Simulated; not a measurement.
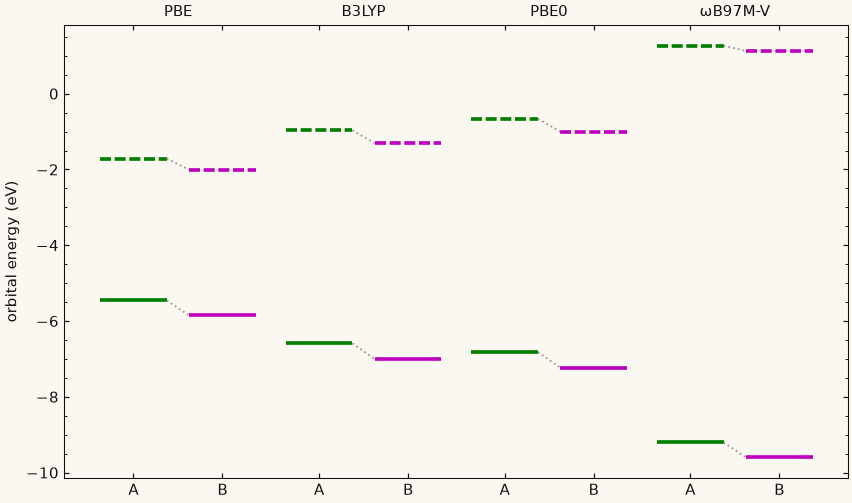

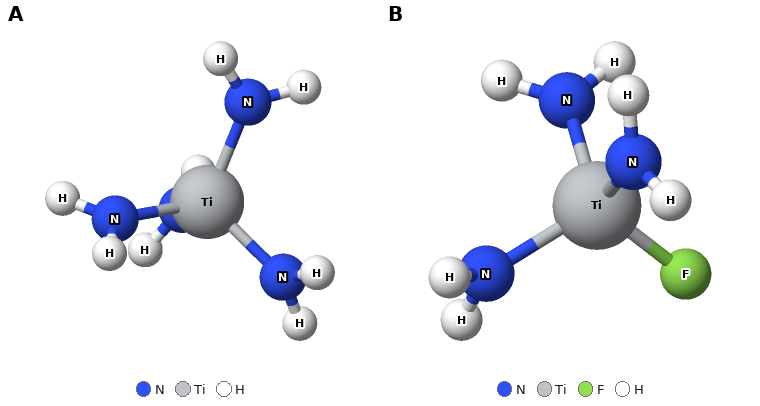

One change: A, TiN₄H₈ (SMILES [NH2][Ti]([NH2])([NH2])[NH2]), becomes B, TiN₃H₆F (SMILES [NH2][Ti]([NH2])([NH2])[F]). NH₂ on Ti is replaced by F. HOMO (solid) and LUMO (dashed) computed in def2-TZVPP at PBE0-D4/def2-TZVP geometries, both minima by their frequencies, gas phase. Empty levels above zero depend strongly on the basis.

### What does the change do to HOMO and LUMO?

PBE: the HOMO falls by 0.40 eV, the LUMO falls by 0.30 eV, and the separation goes from 3.75 to 3.85 eV. B3LYP: the HOMO falls by 0.42 eV, the LUMO falls by 0.34 eV, and the separation goes from 5.62 to 5.70 eV. PBE0: the HOMO falls by 0.41 eV, the LUMO falls by 0.34 eV, and the separation goes from 6.16 to 6.23 eV. ωB97M-V: the HOMO falls by 0.39 eV, the LUMO falls by 0.14 eV, and the separation goes from 10.47 to 10.72 eV.

### Do the functionals agree on the effect?

They agree on the direction for both levels; the HOMO shift lies between −0.42 and −0.39 eV and the LUMO shift between −0.34 and −0.14 eV, while the separations themselves differ by up to 6.9 eV between functionals.
